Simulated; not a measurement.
Density-of-states calculation of NbP

NbP (disordered cell, 22 atoms in the cell), computed with DFT PBE, scalar-relativistic, plane waves, PAW, no spin polarisation.

It belongs to a series of runs on one base structure; here: the last frame of the dynamics, relaxed. Figures and captions count atoms from 1; the log counts them from 0 in places.

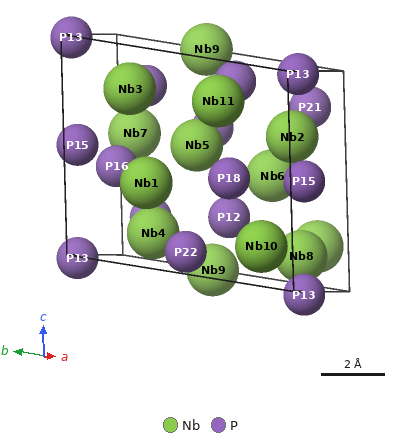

Figure 1. The structure as given in the input (spheres-only view of the cell of the calculation, seen at an oblique angle; atoms are numbered from 1 in the order of the input). An atom can appear more than once, as a periodic image.

## Input file
```yaml
crystal:
  lattice:
    - [6.938861, -0.291589, -0.361277]
    - [-0.313407, 7.417165, 0.60171]
    - [-0.369569, 0.592564, 7.05724]
  atoms:
    - { symbol: Nb, position: [0.0920477985, 0.6627386514, 0.3829198511] }
    - { symbol: Nb, position: [0.44413716, 0.0979430489, 0.6866385871] }
    - { symbol: Nb, position: [0.1565306136, 0.7404917382, 0.7969928657] }
    - { symbol: Nb, position: [0.4496608615, 0.7268779578, 0.1458498306] }
    - { symbol: Nb, position: [0.4818868793, 0.5304870875, 0.5757065641] }
    - { symbol: Nb, position: [0.8249067711, 0.284790197, 0.4783583988] }
    - { symbol: Nb, position: [0.773344425, 0.8771470851, 0.5720149432] }
    - { symbol: Nb, position: [0.6037255668, 0.1122295876, 0.1413629258] }
    - { symbol: Nb, position: [0.7891803355, 0.5521060324, 0.0062402243] }
    - { symbol: Nb, position: [0.0089224414, 0.1397872046, 0.1811449099] }
    - { symbol: Nb, position: [0.1240870591, 0.3420172178, 0.8069860203] }
    - { symbol: P, position: [0.5602593012, 0.4153812439, 0.2680953033] }
    - { symbol: P, position: [0.2531246644, 0.0163304079, 0.9832325211] }
    - { symbol: P, position: [0.8611422863, 0.5519730779, 0.6523687053] }
    - { symbol: P, position: [0.1302432402, 0.9720959533, 0.5037623616] }
    - { symbol: P, position: [0.4251533241, 0.8734718987, 0.4232551698] }
    - { symbol: P, position: [0.8069002752, 0.8240747445, 0.1995076984] }
    - { symbol: P, position: [0.1899331232, 0.3194456484, 0.4601577784] }
    - { symbol: P, position: [0.5252568782, 0.7590728902, 0.8071345987] }
    - { symbol: P, position: [0.4856896528, 0.3534449509, 0.8932235453] }
    - { symbol: P, position: [0.8163136771, 0.106163584, 0.818056397] }
    - { symbol: P, position: [0.1439515329, 0.5088807911, 0.0958482071] }
basis:
  ecutwfc: 420
kpoints:
  mp_grid: { grid: [4, 5, 5] }
hamiltonian:
  xc: pbe
scf:
  occupations: { method: gaussian, width: 0.1 }
  n_extra_bands: 11
output:
  forces: true
  stress: true
  eigenvalues: true
  populations: true
  dos:
    method: { smearing: { sigma: 0.1, scheme: gaussian } }
    projected: true
    de: 0.02
  write_density: true
  write_potential: true
  elf: true
  volumetric_format: npy
```

Command:
```bash
dft run input.yaml --threads 2 --pin off --max-ram 5120MiB --backend cpu --events-out ev --progress --plain --runs-dir out
```

## What the program printed
```
scf.n_extra_bands = 11 over 99 filled bands (N_el = 198.0): the run solves 110 bands
Engine: dft, x86_64-unknown-linux-gnu
Pseudopotentials: kind: paw
Pseudopotential: Nb, paw, valence charge 13, recommended cutoff 420 eV (normal), Nb.paw
Pseudopotential: P, paw, valence charge 5, recommended cutoff 420 eV (normal), P.paw
Functional definition: PBE
  parameter kappa = 0.804
  parameter beta = 0.06672455060314922
  exchange = pbe_x(kappa = kappa, mu = beta*pi^2/3)
  correlation = pbe_c(beta = beta)
Crystal: 22 atoms, lattice volume = 359.235 Å³
Basis set: ecut = 420 eV, 7053 PW (Γ), exchange–correlation on 96×100×96 points (8 copies of the dense FFT grid, shifted against one another)
Bands: 110, of which v1, the nominal top of the filled ones, is band 99 counted from 1 (98 counted from 0)
Symmetry: 1 space group operations
Space group: P1 (ITA 1), of the structure as read, at distance tolerance 7.1e-5 Å
k-points: 51 of 100 (time reversal used)
Non-local potential: Nb, projectors of the file, l = 0: 3, l = 1: 2, l = 2: 2, l = 3: 1
Non-local potential: P, projectors of the file, l = 0: 2, l = 1: 2, l = 2: 2
PAW form: soft (Blöchl's): semilocal exchange-correlation on the pseudo side does not see the compensation charge
PAW one-centre angular grid: Nb, 590 points (default); XC on 64 Gauss nodes
PAW one-centre angular grid: P, 110 points (default); XC on 64 Gauss nodes
Initial density: superposition of atomic densities (neutral atoms: chi_scale 0, normalization atom), corrected by the library's trained network
Initial wavefunctions: pseudopotential atomic-orbital guess
Functional: x = pbe(κ = 0.804, μ = 0.2195149727645171), c = pbe(β = 0.06672455060314922)
SCF iter   1: F=—  HF=-58401.433254 eV  |F-HF|=—  |Δ(HF+E_count)|=         —  Δρ=7.34e-3  dr2=2.31e-1  ethr=1.77e-3  ⟨swp⟩=6.9  Hψ=23126  notcnv=0
preconditioner: auto → Kerker (q_TF=auto, 2.470 Å⁻¹)  [metal: Δε(μ)=0.010 eV  Ē_g=5.503 eV  σ=0.100 eV  W_gap=0.06  n_scr=92 (ndim 8)  ℏωp=20.5 eV  f_vac=0.000  D(μ)=12.25/eV (n_scr^D=92)]
SCF iter   2: F=—  HF=-58401.417805 eV  |F-HF|=—  |Δ(HF+E_count)|=   1.54e-2  Δρ=4.08e-3  dr2=4.83e-2  ethr=1.17e-4  ⟨swp⟩=1.6  Hψ=6785  notcnv=0  defer=9
SCF iter   3: F=—  HF=-58401.417042 eV  |F-HF|=—  |Δ(HF+E_count)|=   7.64e-4  Δρ=1.73e-3  dr2=1.67e-2  ethr=2.44e-5  ⟨swp⟩=2.0  Hψ=6569  notcnv=0  defer=9
SCF iter   4: F=—  HF=-58401.416148 eV  |F-HF|=—  |Δ(HF+E_count)|=   8.93e-4  Δρ=3.03e-4  dr2=6.24e-4  ethr=8.42e-6  ⟨swp⟩=2.0  Hψ=6981  notcnv=0  defer=9
SCF iter   5: F=—  HF=-58401.416134 eV  |F-HF|=—  |Δ(HF+E_count)|=   1.46e-5  Δρ=1.73e-4  dr2=3.03e-4  ethr=3.15e-7  ⟨swp⟩=2.0  Hψ=7777  notcnv=0  defer=9
SCF iter   6: F=—  HF=-58401.416110 eV  |F-HF|=—  |Δ(HF+E_count)|=   2.37e-5  Δρ=6.63e-5  dr2=4.00e-5  ethr=1.53e-7  ⟨swp⟩=2.0  Hψ=6993  notcnv=0  defer=9
SCF iter   7: F=—  HF=-58401.416151 eV  |F-HF|=—  |Δ(HF+E_count)|=   4.06e-5  Δρ=2.39e-5  dr2=5.74e-6  ethr=2.02e-8  ⟨swp⟩=2.0  Hψ=6949  notcnv=0  defer=11
SCF iter   8: F=—  HF=-58401.416151 eV  |F-HF|=—  |Δ(HF+E_count)|=   2.26e-7  Δρ=1.30e-5  dr2=1.44e-6  ethr=2.90e-9  ⟨swp⟩=2.0  Hψ=7892  notcnv=0  defer=11
SCF iter   9: F=—  HF=-58401.416150 eV  |F-HF|=—  |Δ(HF+E_count)|=   6.01e-8  Δρ=6.00e-6  dr2=3.37e-7  ethr=7.25e-10  ⟨swp⟩=2.0  Hψ=7535  notcnv=0  defer=11
SCF iter  10: F=-58401.416150 eV  HF=-58401.416150 eV  |F-HF|=1.11e-8  |Δ(HF+E_count)|=   1.67e-8  Δρ=1.85e-6  dr2=2.59e-8  ethr=5.05e-11  ⟨swp⟩=15.1  Hψ=36672  notcnv=0
SCF 1 converged in 10 iterations: F = -58401.416150 eV  dr2 = 2.59e-8
  greatest PAW one-centre occupation: 0.998 electrons in one spin orbital (limit 2), on the Nb atom at site 5 (counted from 0), in its partial waves of l = 0
```

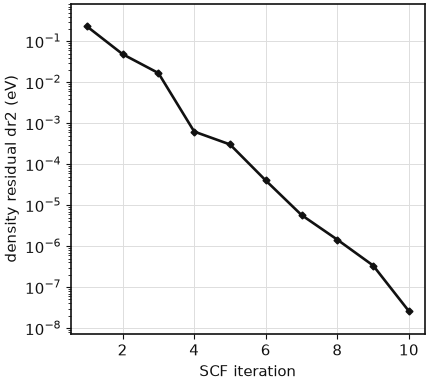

Figure 2. Convergence of the self-consistent field: density residual dr2 against the SCF iteration. The residual falls at every step.

```
SCF converged after 10 iterations
Free energy (F): -58401.416150 eV
Harris-Foulkes:  -58401.416150 eV  (|F-HF|=1.11e-8)
Internal energy: -58401.354201 eV  (E = F + TS)
E sigma→0 (E₀):  -58401.385176 eV
Entropy (-TS):   -0.061949 eV (-2.816 meV/atom)
Fermi energy:    14.919768 eV
--- Per-component energies (eV) ---
  E_band       = -828.387979
  E_kinetic    = 5138.615875
  E_local      = -10014.332541  (includes V_loc(G=0)·N_el)
  E_nonlocal   = 1681.834494
  E_hartree    = 3329.644475
  E_xc         = -2622.421450
  E_vxc        = -3031.859705  (∫ρ·V_xc dr)
  E_paw        = -40068.449322  (= ΣΔE_a)
  E_vpaw       = -1261.930328  (= ΣTr[D̂ρ^β])
  E_aug_tail   = 0.000114  (compensation charges beyond the density's cutoff)
  E_ewald      = -15846.245845
  E_smearing   = -0.061949  (= −TS)
  E_closure    = 0.000000  (closes the sum)
  Σ components = -58401.416150   (vs F -58401.416150, Δ=0.00e0)
--- Forces (eV/Å), atoms counted from 1 ---
  atom   1  Nb     0.00227522     0.08774210     0.04381312
  atom   2  Nb     0.10334988    -0.00807402    -0.00492034
  atom   3  Nb    -0.07912052    -0.10459736     0.12154999
  atom   4  Nb    -0.05102265    -0.05476657    -0.02006781
  atom   5  Nb    -0.02366759     0.03412231     0.16754224
  atom   6  Nb     0.11972047     0.13781102     0.03631711
  atom   7  Nb     0.07176762    -0.12864027    -0.06752181
  atom   8  Nb    -0.07634729    -0.02017906    -0.15011633
  atom   9  Nb    -0.06774813     0.04906569    -0.00659360
  atom  10  Nb     0.02784217    -0.06550901     0.02125080
  atom  11  Nb    -0.08477359     0.07493663    -0.08124421
  atom  12  P      0.06747551    -0.02043321    -0.08115578
  atom  13  P      0.02368362     0.09913992     0.11374286
  atom  14  P      0.02331618    -0.10098379    -0.02260406
  atom  15  P     -0.04311766     0.07257006    -0.05301592
  atom  16  P     -0.04966879    -0.02088754    -0.06829258
  atom  17  P     -0.02537538     0.03417354     0.00597492
  atom  18  P      0.03290391    -0.04742384     0.09343280
  atom  19  P     -0.01920368     0.03436670     0.04390783
  atom  20  P      0.02223365    -0.14261870    -0.03069296
  atom  21  P     -0.06498557     0.05644829    -0.04152137
  atom  22  P      0.09047552     0.03371792    -0.01979735
  max |Σ_I F_I| component: 1.92e-5 eV/Å
--- Stress (GPa, compression-positive) ---
        0.193749      -0.311745      -0.230831
       -0.311745       0.157318       0.153733
       -0.230831       0.153733       0.024538
  P = ⅓ Tr σ = 0.1252 GPa (1.252 kbar)
--- Band table (eV; the first three rows and the last of 51) ---
  k-point 0: bands = ["-40.2922", "-40.2756", "-40.2186", "-40.1793", "-40.1296", "-40.1002", "-40.0964", "-40.0522", "-40.0086", "-39.9279", "-39.8114", "-16.5737", "-16.5495", "-16.5226", "-16.5155", "-16.4912", "-16.4862", "-16.4612", "-16.4502", "-16.4337", "-16.4158", "-16.4066", "-16.3684", "-16.3295", "-16.3130", "-16.2993", "-16.2887", "-16.2693", "-16.2544", "-16.2223", "-16.2110", "-16.1830", "-16.1605", "-16.1347", "-16.1068", "-16.0706", "-16.0536", "-16.0139", "-15.9647", "-15.9562", "-15.9083", "-15.8964", "-15.8317", "-15.7760", "1.5116", "2.9213", "3.2072", "3.8478", "4.0045", "4.0968", "4.3246", "4.4430", "4.7640", "5.0270", "5.2687", "8.5472", "8.7112", "8.7952", "8.9176", "9.2670", "9.3956", "9.6713", "9.7333", "9.9872", "10.1116", "10.3960", "10.4357", "10.4547", "10.5880", "10.7563", "11.0197", "11.0868", "11.2210", "11.4212", "11.5054", "11.6952", "11.7958", "11.8956", "12.1928", "12.2564", "12.4242", "12.5011", "12.5442", "12.7115", "12.8298", "12.9864", "13.0729", "13.2002", "13.2829", "13.4227", "13.5641", "13.7342", "13.9681", "14.2020", "14.2257", "14.3717", "14.5055", "14.7425", "14.8690", "14.9747", "15.2527", "15.4018", "15.5652", "15.6385", "15.7616", "16.0339", "16.0902", "16.1120", "16.2599", "16.4244"]
  k-point 1: bands = ["-40.2922", "-40.2755", "-40.2186", "-40.1792", "-40.1297", "-40.1002", "-40.0964", "-40.0524", "-40.0087", "-39.9279", "-39.8113", "-16.5740", "-16.5557", "-16.5258", "-16.5060", "-16.4938", "-16.4854", "-16.4625", "-16.4483", "-16.4357", "-16.4045", "-16.3941", "-16.3708", "-16.3344", "-16.3217", "-16.2960", "-16.2890", "-16.2704", "-16.2596", "-16.2235", "-16.2138", "-16.1778", "-16.1597", "-16.1370", "-16.1049", "-16.0738", "-16.0542", "-16.0127", "-15.9657", "-15.9523", "-15.9126", "-15.8958", "-15.8286", "-15.7787", "1.6011", "2.8367", "3.2432", "3.7862", "3.9714", "4.0978", "4.3296", "4.4568", "4.7439", "4.9253", "5.3394", "8.5932", "8.7029", "8.8092", "8.9538", "9.2422", "9.3524", "9.5986", "9.8502", "10.0472", "10.1359", "10.3767", "10.4244", "10.5227", "10.6133", "10.7763", "10.9935", "11.0821", "11.3371", "11.3816", "11.5087", "11.6032", "11.7808", "11.9652", "12.1729", "12.2431", "12.3875", "12.4673", "12.5981", "12.7192", "12.8461", "12.9483", "13.0529", "13.0963", "13.3800", "13.5049", "13.5561", "13.7360", "13.9586", "14.1919", "14.2072", "14.4478", "14.5104", "14.6709", "14.9372", "15.1033", "15.2413", "15.3996", "15.5182", "15.6355", "15.7570", "15.9497", "16.0756", "16.2195", "16.2869", "16.4603"]
  k-point 2: bands = ["-40.2921", "-40.2753", "-40.2188", "-40.1791", "-40.1297", "-40.1003", "-40.0963", "-40.0526", "-40.0089", "-39.9278", "-39.8112", "-16.5741", "-16.5614", "-16.5305", "-16.4994", "-16.4882", "-16.4813", "-16.4706", "-16.4470", "-16.4385", "-16.3987", "-16.3753", "-16.3539", "-16.3415", "-16.3321", "-16.3039", "-16.2918", "-16.2694", "-16.2618", "-16.2295", "-16.2185", "-16.1681", "-16.1571", "-16.1443", "-16.1028", "-16.0807", "-16.0550", "-16.0092", "-15.9672", "-15.9461", "-15.9193", "-15.8955", "-15.8230", "-15.7839", "1.7981", "2.6240", "3.2897", "3.7187", "3.9472", "4.1458", "4.3540", "4.4285", "4.6673", "4.8153", "5.4000", "8.5926", "8.7270", "8.8657", "9.0693", "9.2408", "9.3870", "9.5067", "9.7830", "10.0367", "10.2110", "10.3413", "10.5073", "10.5632", "10.7371", "10.8688", "10.9179", "11.0910", "11.3050", "11.4636", "11.5449", "11.6071", "11.7892", "11.8717", "12.0975", "12.2206", "12.3551", "12.4376", "12.5940", "12.7570", "12.7751", "12.9327", "13.1262", "13.2182", "13.4003", "13.5378", "13.6059", "13.7233", "13.8435", "14.1192", "14.3082", "14.4372", "14.5810", "14.6559", "15.0093", "15.1708", "15.2233", "15.4043", "15.5745", "15.6791", "15.8257", "15.9184", "16.0767", "16.1574", "16.2561", "16.4441"]
  k-point 50: bands = ["-40.2918", "-40.2753", "-40.2186", "-40.1792", "-40.1300", "-40.1010", "-40.0964", "-40.0523", "-40.0085", "-39.9277", "-39.8112", "-16.5712", "-16.5562", "-16.5263", "-16.4979", "-16.4851", "-16.4790", "-16.4604", "-16.4515", "-16.4224", "-16.4145", "-16.3766", "-16.3637", "-16.3383", "-16.3185", "-16.3040", "-16.2889", "-16.2675", "-16.2618", "-16.2459", "-16.2207", "-16.1788", "-16.1631", "-16.1425", "-16.1075", "-16.0826", "-16.0443", "-16.0115", "-15.9648", "-15.9529", "-15.9182", "-15.8942", "-15.8326", "-15.7785", "2.1037", "2.7841", "3.2218", "3.3664", "3.7006", "4.0026", "4.1992", "4.5055", "4.6498", "5.0802", "5.3773", "8.5724", "8.8116", "9.0181", "9.1633", "9.3161", "9.4715", "9.6179", "9.8430", "10.0371", "10.1318", "10.2476", "10.4031", "10.4843", "10.6284", "10.8335", "10.9588", "11.1545", "11.2472", "11.4248", "11.5498", "11.6847", "11.8760", "11.9831", "12.0685", "12.1239", "12.3600", "12.4485", "12.6867", "12.8920", "12.9747", "13.0168", "13.1944", "13.3388", "13.4517", "13.5119", "13.7208", "13.7746", "13.9081", "13.9885", "14.0717", "14.2642", "14.4294", "14.5251", "14.8106", "14.9581", "15.0770", "15.2251", "15.4122", "15.5341", "15.6227", "15.8227", "15.9288", "16.0291", "16.2171", "16.3405"]
--- Löwdin populations: 22 sites ---
  site symbol       q [e]
     0     Nb     12.8671
     1     Nb     12.8714
     2     Nb     12.8705
     3     Nb     12.9647
     4     Nb     12.9212
     5     Nb     12.9304
     6     Nb     12.9695
     7     Nb     12.8534
     8     Nb     12.8817
     9     Nb     12.8637
    10     Nb     12.9081
    11      P      4.9786
    12      P      5.0785
    13      P      4.9412
    14      P      4.8738
    15      P      4.8982
    16      P      4.9978
    17      P      4.9696
    18      P      4.9177
    19      P      4.9061
    20      P      5.0266
    21      P      4.9673
  spilling = 0.007793 (of n_electrons = 198.000000)
```

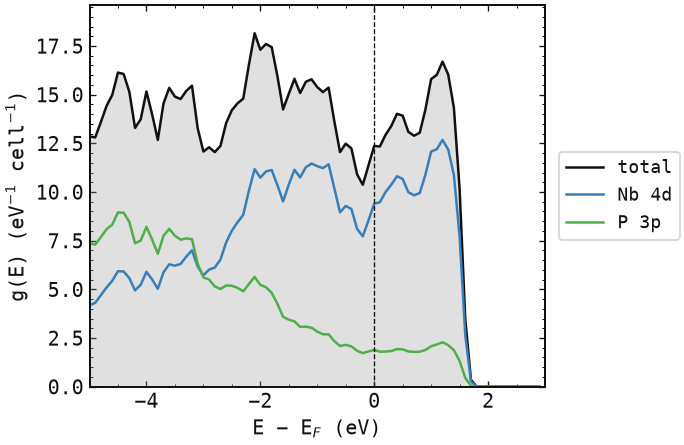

Figure 3. Density of states (projected on Löwdin-orthogonalised atomic shells), with energies from the Fermi level. There are states at the Fermi level: a metal at this level of theory.

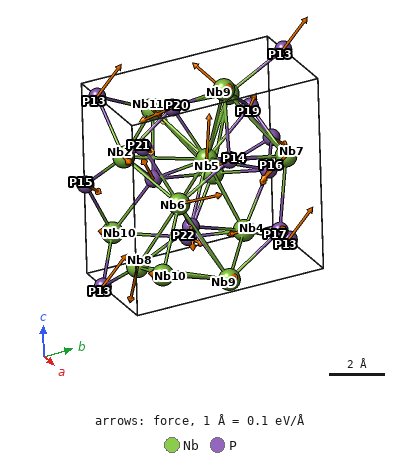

Figure 4. Forces on the atoms as orange arrows (ball-and-stick view of the cell of the calculation, seen slightly off an axis; atoms are numbered from 1 in the order of the input). The largest act on Nb6 (0.19 eV/Å); Nb3 (0.18 eV/Å); Nb5, Nb8 (0.17 eV/Å); Nb7 (0.16 eV/Å), among others. The geometry is not a stationary point of this energy.

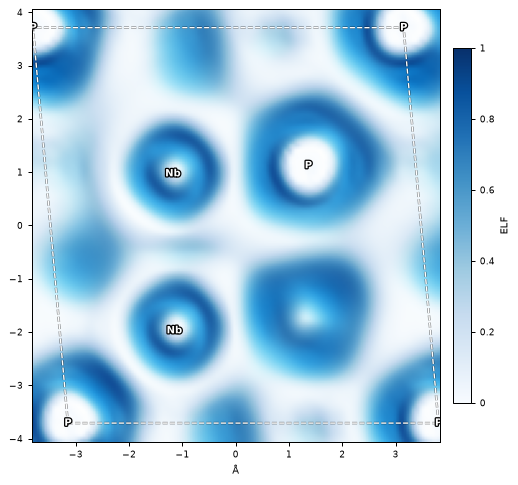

Figure 5. ELF on the (001) plane of the calculation cell. Nb–P (2.55 Å): the ELF is about 0.35 at the midpoint; no shared pair; the contact is polar. The strong features right at Nb lie inside the PAW spheres (semicore, d or f shells) and say nothing about bonding. Core electrons are frozen (PAW), so the fields are smoothed inside the atomic spheres.

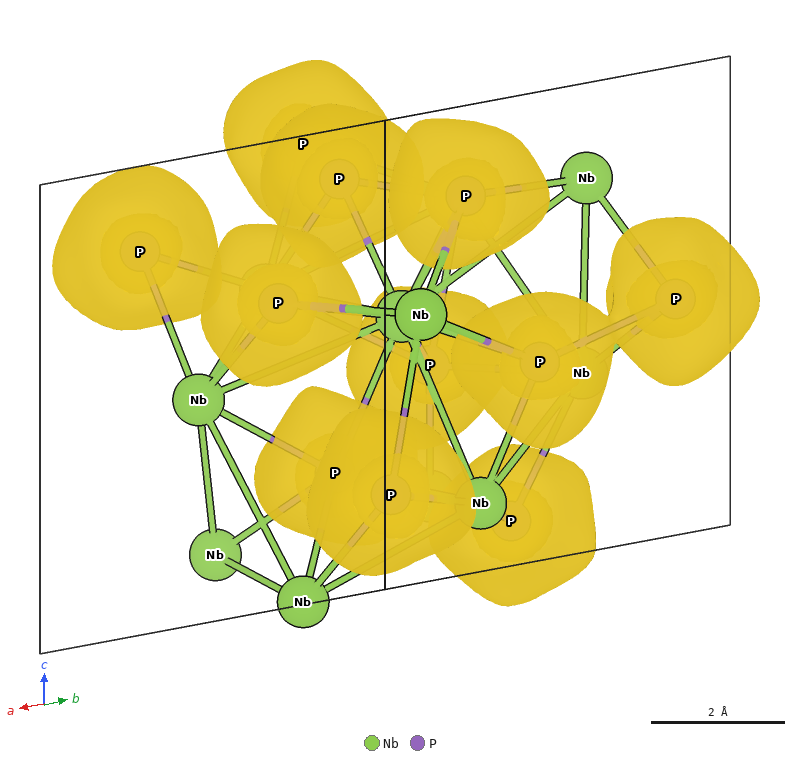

Figure 6. Isosurface of the electron localisation function at 0.6 (yellow), seen along [110]. Only the valence region is drawn (cores and ρ < 0.01 e/Å³ removed). Sticks mark near contacts. The outline is the calculation cell. Along the contacts the grid gives the following. Nb–P (2.41 Å): the ELF is about 0.45 at the midpoint.

## Summary

```tsv
quantity	value
outcome	converged
electrons treated	198
free energy	−58401.4162 eV
Fermi energy	14.920 eV
gap on the k-point mesh	none (metallic)
pressure	0.13 GPa
largest force (length of the vector)	0.186 eV/Å
hardware	2 threads of AMD EPYC (Zen 3), 189 GiB of memory available, shared host
wall time	6.4 min (CPU time 13 min)
peak memory	1.7 GiB
```
